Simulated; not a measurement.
# Run report: CH₅GeNO, molecular dynamics (part 1 of 3)

CH₅GeNO, computed with UHF/def2-SVP.

It belongs to a series of runs on one base structure; here: dynamics from the highest image of the converged band. Figures and captions count atoms from 1; the log counts them from 0 in places.

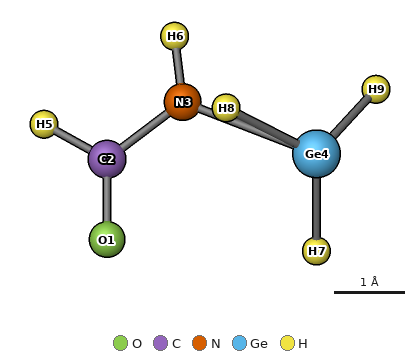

*The input geometry (ball-and-stick view, seen on its broad side; atoms are numbered from 1 in the order of the input). Sticks mark near contacts.*

**Input file**
```yaml
crystal:
  periodic: [false, false, false]
  atoms:
    - { symbol: O, position_ang: [0.648683, 0.069297, -1.901999] }
    - { symbol: C, position_ang: [1.040701, 0.521045, -0.877846] }
    - { symbol: "N", position_ang: [0.354701, 0.445045, 0.301577] }
    - { symbol: Ge, position_ang: [-1.417557, -0.708713, 0.504161] }
    - { symbol: H, position_ang: [1.998089, 1.063737, -0.8115] }
    - { symbol: H, position_ang: [0.817988, 0.823975, 1.10807] }
    - { symbol: H, position_ang: [-1.172792, -1.862307, -0.470656] }
    - { symbol: H, position_ang: [-0.998804, 0.835748, 0.197935] }
    - { symbol: H, position_ang: [-1.182707, -1.234127, 1.933157] }
magnetization:
  spin_polarized: true
basis:
  gaussian: { orbitals: def2-SVP }
hamiltonian:
  xc: hf
md:
  timestep: 0.5
  n_steps: 200
  ensemble: nve
  temperature: 300.0
  initial_velocities: maxwell_boltzmann
  seed: 8062
```

Command:
```bash
dft run input.yaml --threads 2 --pin off --max-ram 3072MiB --backend cpu --events-out ev --progress --plain --runs-dir out
```

**The program's output**
```
Engine: dft, x86_64-unknown-linux-gnu
Functional definition: HF
  exchange = exact_x
  correlation = 0
1086 factors; integrals over basis functions are off by at most 3.0e-4 eV
mean field evaluation 1: about -61084.9124 eV, gradient 2.6e1 eV
mean field evaluation 2: about -61084.9141 eV, gradient 2.6e1 eV
mean field evaluation 4: about -61088.1676 eV, gradient 2.5e0 eV
mean field evaluation 8: about -61088.2356 eV, gradient 5.8e-2 eV
mean field evaluation 16: about -61087.3871 eV, gradient 5.1e0 eV
mean field evaluation 32: about -61087.9588 eV, gradient 2.0e0 eV
mean field -61088.23543151 eV, -2244.9512450148 hartree, gradient 5.1e-6 eV, S^2 0.000000; 0 other end points of the search recorded, 0 dependent functions left out
the calculation of the forces begins
reference -61088.23543151 eV, -2244.9512450148 hartree; 29, 29 occupied and 70, 70 virtual orbitals, 1086 factors
md step     0: t =     0.00 fs  T =   300.0 K  F+E_penalty+E_count = -61088.23543151 eV  E_kin = 0.271446 eV  conserved = -61087.96398551 eV  (81 SCF iters)
these checks for a lower state are left out or cut short: starts, cluster_reference, orbital_swaps, neighbouring_geometries, increment
1086 factors; integrals over basis functions are off by at most 3.0e-4 eV
mean field -61088.22616237 eV, -2244.9509043804 hartree, gradient 4.9e-6 eV, S^2 0.000000; 0 other end points of the search recorded, 0 dependent functions left out
the calculation of the forces begins
reference -61088.22616237 eV, -2244.9509043804 hartree; 29, 29 occupied and 70, 70 virtual orbitals, 1086 factors
md step     1: t =     0.50 fs  T =   290.0 K  F+E_penalty+E_count = -61088.22616237 eV  E_kin = 0.262421 eV  conserved = -61087.96374125 eV  (38 SCF iters)
[... from here on the SCF iterations and repeated set-up lines of each step are left out, up to the last step ...]
md step     2: t =     1.00 fs  T =   263.3 K  F+E_penalty+E_count = -61088.20153749 eV  E_kin = 0.238284 eV  conserved = -61087.96325330 eV  (38 SCF iters)
md step     3: t =     1.50 fs  T =   228.0 K  F+E_penalty+E_count = -61088.16903624 eV  E_kin = 0.206322 eV  conserved = -61087.96271399 eV  (37 SCF iters)
md step     4: t =     2.00 fs  T =   193.2 K  F+E_penalty+E_count = -61088.13711312 eV  E_kin = 0.174841 eV  conserved = -61087.96227192 eV  (37 SCF iters)
md step     5: t =     2.50 fs  T =   166.6 K  F+E_penalty+E_count = -61088.11276088 eV  E_kin = 0.150739 eV  conserved = -61087.96202184 eV  (36 SCF iters)
md step     6: t =     3.00 fs  T =   152.4 K  F+E_penalty+E_count = -61088.09993806 eV  E_kin = 0.137931 eV  conserved = -61087.96200668 eV  (37 SCF iters)
md step     7: t =     3.50 fs  T =   151.1 K  F+E_penalty+E_count = -61088.09888921 eV  E_kin = 0.136678 eV  conserved = -61087.96221127 eV  (38 SCF iters)
md step     8: t =     4.00 fs  T =   159.0 K  F+E_penalty+E_count = -61088.10645359 eV  E_kin = 0.143906 eV  conserved = -61087.96254756 eV  (36 SCF iters)
md step     9: t =     4.50 fs  T =   171.0 K  F+E_penalty+E_count = -61088.11755434 eV  E_kin = 0.154705 eV  conserved = -61087.96284949 eV  (36 SCF iters)
md step    10: t =     5.00 fs  T =   182.3 K  F+E_penalty+E_count = -61088.12784724 eV  E_kin = 0.164931 eV  conserved = -61087.96291591 eV  (36 SCF iters)
md step    11: t =     5.50 fs  T =   192.4 K  F+E_penalty+E_count = -61088.13674638 eV  E_kin = 0.174115 eV  conserved = -61087.96263160 eV  (36 SCF iters)
md step    12: t =     6.00 fs  T =   206.5 K  F+E_penalty+E_count = -61088.14898702 eV  E_kin = 0.186882 eV  conserved = -61087.96210525 eV  (35 SCF iters)
md step    13: t =     6.50 fs  T =   233.3 K  F+E_penalty+E_count = -61088.17279169 eV  E_kin = 0.211125 eV  conserved = -61087.96166626 eV  (37 SCF iters)
md step    14: t =     7.00 fs  T =   280.0 K  F+E_penalty+E_count = -61088.21492151 eV  E_kin = 0.253306 eV  conserved = -61087.96161545 eV  (35 SCF iters)
md step    15: t =     7.50 fs  T =   347.5 K  F+E_penalty+E_count = -61088.27631634 eV  E_kin = 0.314382 eV  conserved = -61087.96193405 eV  (37 SCF iters)
md step    16: t =     8.00 fs  T =   431.2 K  F+E_penalty+E_count = -61088.35242048 eV  E_kin = 0.390122 eV  conserved = -61087.96229829 eV  (37 SCF iters)
md step    17: t =     8.50 fs  T =   525.6 K  F+E_penalty+E_count = -61088.43799236 eV  E_kin = 0.475608 eV  conserved = -61087.96238473 eV  (35 SCF iters)
md step    18: t =     9.00 fs  T =   629.9 K  F+E_penalty+E_count = -61088.53205856 eV  E_kin = 0.569941 eV  conserved = -61087.96211754 eV  (36 SCF iters)
md step    19: t =     9.50 fs  T =   748.9 K  F+E_penalty+E_count = -61088.63931614 eV  E_kin = 0.677653 eV  conserved = -61087.96166340 eV  (34 SCF iters)
md step    20: t =    10.00 fs  T =   891.4 K  F+E_penalty+E_count = -61088.76783231 eV  E_kin = 0.806558 eV  conserved = -61087.96127459 eV  (33 SCF iters)
md step    21: t =    10.50 fs  T =  1065.4 K  F+E_penalty+E_count = -61088.92518099 eV  E_kin = 0.964019 eV  conserved = -61087.96116154 eV  (33 SCF iters)
md step    22: t =    11.00 fs  T =  1275.0 K  F+E_penalty+E_count = -61089.11504528 eV  E_kin = 1.153615 eV  conserved = -61087.96143054 eV  (33 SCF iters)
md step    23: t =    11.50 fs  T =  1517.7 K  F+E_penalty+E_count = -61089.33530067 eV  E_kin = 1.373216 eV  conserved = -61087.96208497 eV  (32 SCF iters)
md step    24: t =    12.00 fs  T =  1784.5 K  F+E_penalty+E_count = -61089.57770568 eV  E_kin = 1.614659 eV  conserved = -61087.96304657 eV  (32 SCF iters)
md step    25: t =    12.50 fs  T =  2061.0 K  F+E_penalty+E_count = -61089.82898261 eV  E_kin = 1.864813 eV  conserved = -61087.96417002 eV  (31 SCF iters)
md step    26: t =    13.00 fs  T =  2329.6 K  F+E_penalty+E_count = -61090.07309407 eV  E_kin = 2.107847 eV  conserved = -61087.96524732 eV  (31 SCF iters)
md step    27: t =    13.50 fs  T =  2573.5 K  F+E_penalty+E_count = -61090.29458286 eV  E_kin = 2.328554 eV  conserved = -61087.96602928 eV  (30 SCF iters)
md step    28: t =    14.00 fs  T =  2780.9 K  F+E_penalty+E_count = -61090.48249916 eV  E_kin = 2.516189 eV  conserved = -61087.96631018 eV  (29 SCF iters)
md step    29: t =    14.50 fs  T =  2948.0 K  F+E_penalty+E_count = -61090.63347012 eV  E_kin = 2.667386 eV  conserved = -61087.96608460 eV  (29 SCF iters)
md step    30: t =    15.00 fs  T =  3079.0 K  F+E_penalty+E_count = -61090.75157836 eV  E_kin = 2.785929 eV  conserved = -61087.96564916 eV  (30 SCF iters)
md step    31: t =    15.50 fs  T =  3181.1 K  F+E_penalty+E_count = -61090.84378635 eV  E_kin = 2.878340 eV  conserved = -61087.96544587 eV  (30 SCF iters)
md step    32: t =    16.00 fs  T =  3257.8 K  F+E_penalty+E_count = -61090.91340904 eV  E_kin = 2.947725 eV  conserved = -61087.96568422 eV  (30 SCF iters)
md step    33: t =    16.50 fs  T =  3305.5 K  F+E_penalty+E_count = -61090.95704823 eV  E_kin = 2.990902 eV  conserved = -61087.96614612 eV  (29 SCF iters)
md step    34: t =    17.00 fs  T =  3317.0 K  F+E_penalty+E_count = -61090.96773022 eV  E_kin = 3.001312 eV  conserved = -61087.96641814 eV  (29 SCF iters)
md step    35: t =    17.50 fs  T =  3287.7 K  F+E_penalty+E_count = -61090.94101920 eV  E_kin = 2.974763 eV  conserved = -61087.96625669 eV  (30 SCF iters)
md step    36: t =    18.00 fs  T =  3219.6 K  F+E_penalty+E_count = -61090.87884495 eV  E_kin = 2.913138 eV  conserved = -61087.96570732 eV  (31 SCF iters)
md step    37: t =    18.50 fs  T =  3121.2 K  F+E_penalty+E_count = -61090.78906719 eV  E_kin = 2.824086 eV  conserved = -61087.96498083 eV  (31 SCF iters)
md step    38: t =    19.00 fs  T =  3004.0 K  F+E_penalty+E_count = -61090.68239106 eV  E_kin = 2.718094 eV  conserved = -61087.96429706 eV  (31 SCF iters)
md step    39: t =    19.50 fs  T =  2879.2 K  F+E_penalty+E_count = -61090.56899305 eV  E_kin = 2.605194 eV  conserved = -61087.96379900 eV  (32 SCF iters)
md step    40: t =    20.00 fs  T =  2754.8 K  F+E_penalty+E_count = -61090.45618906 eV  E_kin = 2.492640 eV  conserved = -61087.96354886 eV  (32 SCF iters)
md step    41: t =    20.50 fs  T =  2634.6 K  F+E_penalty+E_count = -61090.34737226 eV  E_kin = 2.383829 eV  conserved = -61087.96354333 eV  (32 SCF iters)
md step    42: t =    21.00 fs  T =  2518.0 K  F+E_penalty+E_count = -61090.24205867 eV  E_kin = 2.278335 eV  conserved = -61087.96372346 eV  (33 SCF iters)
md step    43: t =    21.50 fs  T =  2401.5 K  F+E_penalty+E_count = -61090.13692336 eV  E_kin = 2.172959 eV  conserved = -61087.96396460 eV  (32 SCF iters)
md step    44: t =    22.00 fs  T =  2280.9 K  F+E_penalty+E_count = -61090.02786479 eV  E_kin = 2.063780 eV  conserved = -61087.96408457 eV  (33 SCF iters)
md step    45: t =    22.50 fs  T =  2154.0 K  F+E_penalty+E_count = -61089.91290728 eV  E_kin = 1.949011 eV  conserved = -61087.96389640 eV  (33 SCF iters)
md step    46: t =    23.00 fs  T =  2024.3 K  F+E_penalty+E_count = -61089.79500087 eV  E_kin = 1.831665 eV  conserved = -61087.96333596 eV  (34 SCF iters)
md step    47: t =    23.50 fs  T =  1901.1 K  F+E_penalty+E_count = -61089.68277475 eV  E_kin = 1.720183 eV  conserved = -61087.96259160 eV  (70 SCF iters)
md step    48: t =    24.00 fs  T =  1796.4 K  F+E_penalty+E_count = -61089.58747674 eV  E_kin = 1.625415 eV  conserved = -61087.96206186 eV  (34 SCF iters)
md step    49: t =    24.50 fs  T =  1718.5 K  F+E_penalty+E_count = -61089.51697772 eV  E_kin = 1.554919 eV  conserved = -61087.96205904 eV  (34 SCF iters)
md step    50: t =    25.00 fs  T =  1667.4 K  F+E_penalty+E_count = -61089.47118591 eV  E_kin = 1.508664 eV  conserved = -61087.96252178 eV  (36 SCF iters)
md step    51: t =    25.50 fs  T =  1635.5 K  F+E_penalty+E_count = -61089.44291966 eV  E_kin = 1.479840 eV  conserved = -61087.96307980 eV  (37 SCF iters)
md step    52: t =    26.00 fs  T =  1613.6 K  F+E_penalty+E_count = -61089.42336146 eV  E_kin = 1.459976 eV  conserved = -61087.96338576 eV  (37 SCF iters)
md step    53: t =    26.50 fs  T =  1595.9 K  F+E_penalty+E_count = -61089.40736036 eV  E_kin = 1.444016 eV  conserved = -61087.96334406 eV  (37 SCF iters)
md step    54: t =    27.00 fs  T =  1582.7 K  F+E_penalty+E_count = -61089.39512726 eV  E_kin = 1.432049 eV  conserved = -61087.96307859 eV  (34 SCF iters)
md step    55: t =    27.50 fs  T =  1577.9 K  F+E_penalty+E_count = -61089.39052928 eV  E_kin = 1.427738 eV  conserved = -61087.96279087 eV  (34 SCF iters)
md step    56: t =    28.00 fs  T =  1586.4 K  F+E_penalty+E_count = -61089.39803945 eV  E_kin = 1.435389 eV  conserved = -61087.96265017 eV  (34 SCF iters)
md step    57: t =    28.50 fs  T =  1610.6 K  F+E_penalty+E_count = -61089.42004100 eV  E_kin = 1.457282 eV  conserved = -61087.96275917 eV  (34 SCF iters)
md step    58: t =    29.00 fs  T =  1648.9 K  F+E_penalty+E_count = -61089.45514828 eV  E_kin = 1.491993 eV  conserved = -61087.96315495 eV  (34 SCF iters)
md step    59: t =    29.50 fs  T =  1695.2 K  F+E_penalty+E_count = -61089.49761968 eV  E_kin = 1.533809 eV  conserved = -61087.96381022 eV  (34 SCF iters)
md step    60: t =    30.00 fs  T =  1738.8 K  F+E_penalty+E_count = -61089.53787777 eV  E_kin = 1.573259 eV  conserved = -61087.96461889 eV  (33 SCF iters)
md step    61: t =    30.50 fs  T =  1767.1 K  F+E_penalty+E_count = -61089.56432763 eV  E_kin = 1.598949 eV  conserved = -61087.96537898 eV  (34 SCF iters)
md step    62: t =    31.00 fs  T =  1769.2 K  F+E_penalty+E_count = -61089.56664803 eV  E_kin = 1.600844 eV  conserved = -61087.96580415 eV  (33 SCF iters)
md step    63: t =    31.50 fs  T =  1740.2 K  F+E_penalty+E_count = -61089.54017215 eV  E_kin = 1.574543 eV  conserved = -61087.96562874 eV  (32 SCF iters)
md step    64: t =    32.00 fs  T =  1685.3 K  F+E_penalty+E_count = -61089.48967984 eV  E_kin = 1.524887 eV  conserved = -61087.96479313 eV  (34 SCF iters)
md step    65: t =    32.50 fs  T =  1620.5 K  F+E_penalty+E_count = -61089.42983313 eV  E_kin = 1.466242 eV  conserved = -61087.96359117 eV  (33 SCF iters)
md step    66: t =    33.00 fs  T =  1566.9 K  F+E_penalty+E_count = -61089.38035152 eV  E_kin = 1.417780 eV  conserved = -61087.96257182 eV  (32 SCF iters)
md step    67: t =    33.50 fs  T =  1542.2 K  F+E_penalty+E_count = -61089.35760656 eV  E_kin = 1.395401 eV  conserved = -61087.96220591 eV  (31 SCF iters)
md step    68: t =    34.00 fs  T =  1552.8 K  F+E_penalty+E_count = -61089.36757050 eV  E_kin = 1.404961 eV  conserved = -61087.96260911 eV  (32 SCF iters)
md step    69: t =    34.50 fs  T =  1592.2 K  F+E_penalty+E_count = -61089.40415932 eV  E_kin = 1.440615 eV  conserved = -61087.96354391 eV  (31 SCF iters)
md step    70: t =    35.00 fs  T =  1645.0 K  F+E_penalty+E_count = -61089.45299163 eV  E_kin = 1.488393 eV  conserved = -61087.96459901 eV  (31 SCF iters)
md step    71: t =    35.50 fs  T =  1693.6 K  F+E_penalty+E_count = -61089.49776377 eV  E_kin = 1.532368 eV  conserved = -61087.96539606 eV  (31 SCF iters)
md step    72: t =    36.00 fs  T =  1724.5 K  F+E_penalty+E_count = -61089.52607677 eV  E_kin = 1.560353 eV  conserved = -61087.96572417 eV  (31 SCF iters)
md step    73: t =    36.50 fs  T =  1731.8 K  F+E_penalty+E_count = -61089.53260163 eV  E_kin = 1.567008 eV  conserved = -61087.96559348 eV  (31 SCF iters)
md step    74: t =    37.00 fs  T =  1717.2 K  F+E_penalty+E_count = -61089.51893806 eV  E_kin = 1.553764 eV  conserved = -61087.96517381 eV  (31 SCF iters)
md step    75: t =    37.50 fs  T =  1686.9 K  F+E_penalty+E_count = -61089.49105688 eV  E_kin = 1.526368 eV  conserved = -61087.96468896 eV  (31 SCF iters)
md step    76: t =    38.00 fs  T =  1648.5 K  F+E_penalty+E_count = -61089.45594136 eV  E_kin = 1.491623 eV  conserved = -61087.96431854 eV  (31 SCF iters)
md step    77: t =    38.50 fs  T =  1607.9 K  F+E_penalty+E_count = -61089.41895563 eV  E_kin = 1.454831 eV  conserved = -61087.96412505 eV  (31 SCF iters)
md step    78: t =    39.00 fs  T =  1568.2 K  F+E_penalty+E_count = -61089.38298467 eV  E_kin = 1.418953 eV  conserved = -61087.96403136 eV  (32 SCF iters)
md step    79: t =    39.50 fs  T =  1531.7 K  F+E_penalty+E_count = -61089.34971886 eV  E_kin = 1.385871 eV  conserved = -61087.96384778 eV  (32 SCF iters)
md step    80: t =    40.00 fs  T =  1502.1 K  F+E_penalty+E_count = -61089.32254815 eV  E_kin = 1.359160 eV  conserved = -61087.96338817 eV  (30 SCF iters)
md step    81: t =    40.50 fs  T =  1488.1 K  F+E_penalty+E_count = -61089.30914935 eV  E_kin = 1.346481 eV  conserved = -61087.96266831 eV  (32 SCF iters)
md step    82: t =    41.00 fs  T =  1501.8 K  F+E_penalty+E_count = -61089.32089798 eV  E_kin = 1.358879 eV  conserved = -61087.96201904 eV  (32 SCF iters)
md step    83: t =    41.50 fs  T =  1553.8 K  F+E_penalty+E_count = -61089.36781133 eV  E_kin = 1.405942 eV  conserved = -61087.96186941 eV  (32 SCF iters)
md step    84: t =    42.00 fs  T =  1646.7 K  F+E_penalty+E_count = -61089.45229392 eV  E_kin = 1.489966 eV  conserved = -61087.96232838 eV  (32 SCF iters)
md step    85: t =    42.50 fs  T =  1773.3 K  F+E_penalty+E_count = -61089.56760765 eV  E_kin = 1.604562 eV  conserved = -61087.96304517 eV  (32 SCF iters)
md step    86: t =    43.00 fs  T =  1922.4 K  F+E_penalty+E_count = -61089.70295831 eV  E_kin = 1.739410 eV  conserved = -61087.96354856 eV  (31 SCF iters)
md step    87: t =    43.50 fs  T =  2085.3 K  F+E_penalty+E_count = -61089.85045540 eV  E_kin = 1.886816 eV  conserved = -61087.96363931 eV  (31 SCF iters)
md step    88: t =    44.00 fs  T =  2259.9 K  F+E_penalty+E_count = -61090.00824148 eV  E_kin = 2.044777 eV  conserved = -61087.96346456 eV  (30 SCF iters)
md step    89: t =    44.50 fs  T =  2448.3 K  F+E_penalty+E_count = -61090.17854904 eV  E_kin = 2.215229 eV  conserved = -61087.96332008 eV  (31 SCF iters)
md step    90: t =    45.00 fs  T =  2652.3 K  F+E_penalty+E_count = -61090.36328486 eV  E_kin = 2.399819 eV  conserved = -61087.96346615 eV  (38 SCF iters)
md step    91: t =    45.50 fs  T =  2869.1 K  F+E_penalty+E_count = -61090.56000775 eV  E_kin = 2.595975 eV  conserved = -61087.96403247 eV  (30 SCF iters)
md step    92: t =    46.00 fs  T =  3088.8 K  F+E_penalty+E_count = -61090.75982202 eV  E_kin = 2.794811 eV  conserved = -61087.96501115 eV  (29 SCF iters)
md step    93: t =    46.50 fs  T =  3294.8 K  F+E_penalty+E_count = -61090.94745020 eV  E_kin = 2.981179 eV  conserved = -61087.96627101 eV  (30 SCF iters)
md step    94: t =    47.00 fs  T =  3465.5 K  F+E_penalty+E_count = -61091.10326944 eV  E_kin = 3.135694 eV  conserved = -61087.96757543 eV  (29 SCF iters)
md step    95: t =    47.50 fs  T =  3579.1 K  F+E_penalty+E_count = -61091.20704756 eV  E_kin = 3.238450 eV  conserved = -61087.96859796 eV  (29 SCF iters)
md step    96: t =    48.00 fs  T =  3618.5 K  F+E_penalty+E_count = -61091.24309634 eV  E_kin = 3.274135 eV  conserved = -61087.96896150 eV  (29 SCF iters)
md step    97: t =    48.50 fs  T =  3578.3 K  F+E_penalty+E_count = -61091.20605926 eV  E_kin = 3.237688 eV  conserved = -61087.96837081 eV  (29 SCF iters)
md step    98: t =    49.00 fs  T =  3468.5 K  F+E_penalty+E_count = -61091.10521066 eV  E_kin = 3.138366 eV  conserved = -61087.96684509 eV  (29 SCF iters)
md step    99: t =    49.50 fs  T =  3314.4 K  F+E_penalty+E_count = -61090.96384029 eV  E_kin = 2.998945 eV  conserved = -61087.96489490 eV  (29 SCF iters)
md step   100: t =    50.00 fs  T =  3147.7 K  F+E_penalty+E_count = -61090.81142500 eV  E_kin = 2.848076 eV  conserved = -61087.96334860 eV  (29 SCF iters)
md step   101: t =    50.50 fs  T =  2993.5 K  F+E_penalty+E_count = -61090.67140266 eV  E_kin = 2.708608 eV  conserved = -61087.96279506 eV  (31 SCF iters)
md step   102: t =    51.00 fs  T =  2861.7 K  F+E_penalty+E_count = -61090.55252597 eV  E_kin = 2.589366 eV  conserved = -61087.96315978 eV  (31 SCF iters)
md step   103: t =    51.50 fs  T =  2747.4 K  F+E_penalty+E_count = -61090.44980477 eV  E_kin = 2.485940 eV  conserved = -61087.96386445 eV  (31 SCF iters)
md step   104: t =    52.00 fs  T =  2639.7 K  F+E_penalty+E_count = -61090.35281516 eV  E_kin = 2.388467 eV  conserved = -61087.96434805 eV  (29 SCF iters)
md step   105: t =    52.50 fs  T =  2530.5 K  F+E_penalty+E_count = -61090.25404342 eV  E_kin = 2.289655 eV  conserved = -61087.96438824 eV  (31 SCF iters)
md step   106: t =    53.00 fs  T =  2418.6 K  F+E_penalty+E_count = -61090.15243893 eV  E_kin = 2.188367 eV  conserved = -61087.96407174 eV  (31 SCF iters)
md step   107: t =    53.50 fs  T =  2308.4 K  F+E_penalty+E_count = -61090.05231605 eV  E_kin = 2.088698 eV  conserved = -61087.96361811 eV  (31 SCF iters)
md step   108: t =    54.00 fs  T =  2206.9 K  F+E_penalty+E_count = -61089.96009602 eV  E_kin = 1.996856 eV  conserved = -61087.96324018 eV  (32 SCF iters)
```

The run behind this (9 atoms in its input) took 4.6 min (wall time) on 2 threads of Intel Xeon 6975P-C (Granite Rapids), with a peak memory of 0.29 GiB. The host was shared, and the program was a development build.
